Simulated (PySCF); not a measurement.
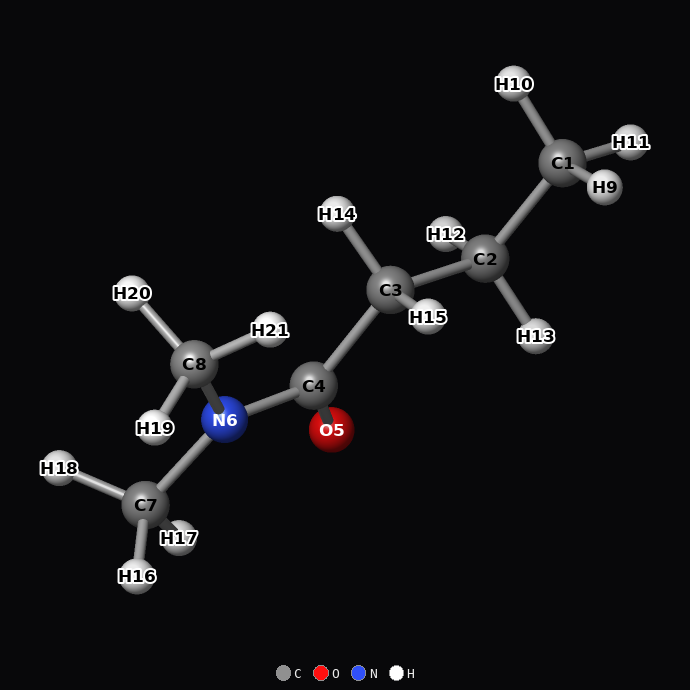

The computed structure is the end point of a PBE0-D3(BJ)/def2-SVP optimisation. No frequency run is at hand to confirm it as a minimum. Level of theory: delta-SCF UKS SCAN, pcX-2 on the ionised atom, pcseg-1 elsewhere, spin-free X2C (PySCF 2.14.0).

Give the core-electron binding energies (to vacuum) of C1 1s, C2 1s, C3 1s, C4 1s, O5 1s, N6 1s, C7 1s.

| atom | level | binding energy (eV) |
| --- | --- | --- |
| C1 | 1s | 290.5 |
| C2 | 1s | 290.4 |
| C3 | 1s | 290.7 |
| C4 | 1s | 293.0 |
| O5 | 1s | 536.4 |
| N6 | 1s | 405.5 |
| C7 | 1s | 291.5 |

Cost: the PySCF run behind this (21 atoms in its input) took 1.8 min on one thread (processor not recorded).
